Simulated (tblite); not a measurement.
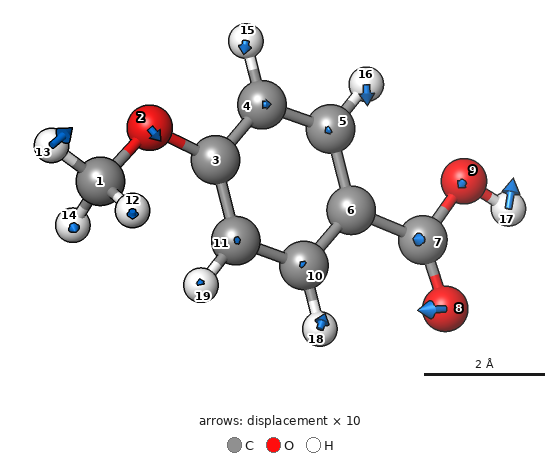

This is a relaxation of C8H8O3. The starting structure is drawn; blue arrows show the displacements, 10 times their true length. The two geometries are superimposed by the best rigid fit.

The picture is a ball-and-stick view, seen at a tilt.

The calculation used tblite 0.8.0, GFN2-xTB geometry optimisation, gas phase. 

What happened in the run?

H13 moves most after the best rigid fit: 0.059 Å. Largest moves by element: H 0.059 Å, O 0.058 Å, C 0.026 Å. Among the contacts that change: O2–C3 1.379 → 1.354 Å, C1–H13 1.111 → 1.089 Å, C4–C5 1.396 → 1.375 Å, C10–C11 1.398 → 1.380 Å. Among the angles between lasting bonds that change: C7–O9–H17 104.2° → 109.2°, H12–C1–H13 107.1° → 109.3°, H12–C1–H14 111.5° → 109.5°. The energy falls by 2.16 kcal/mol in 19 geometry steps.

Run time: the GFN2-xTB geometry optimisation behind this (19 atoms in its input) took 0.15 s on one thread of Arm Neoverse V1, with a peak memory of 0.18 GiB. The host was shared with other jobs, which can slow a run.
